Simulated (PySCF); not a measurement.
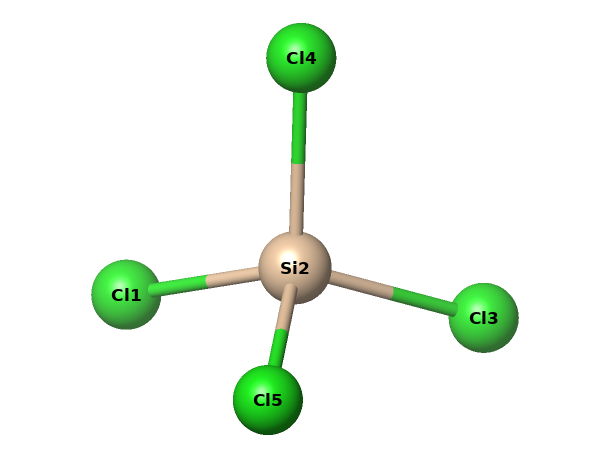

The computed structure is the end point of a PBE0-D3(BJ)/def2-SVP optimisation. No frequency run is at hand to confirm it as a minimum. Properties computed with delta-SCF UKS SCAN, pcX-1 on the ionised atom, pcseg-1 elsewhere, spin-free X2C (PySCF 2.14.0).

Give the core-electron binding energies (to vacuum; p and d levels without spin–orbit splitting) of Cl1 1s, Cl1 2p, Si2 1s, Si2 2p.

```
atom  level  binding energy (eV)
 Cl1     1s               2829.6
 Cl1     2p                207.7
 Si2     1s               1850.9
 Si2     2p                111.0
```

The PySCF run behind this (5 atoms in its input) took 6.7 s (wall time) on one thread of Arm Neoverse V2, with a peak memory of 0.36 GiB. The host was shared with other jobs, which can slow a run.
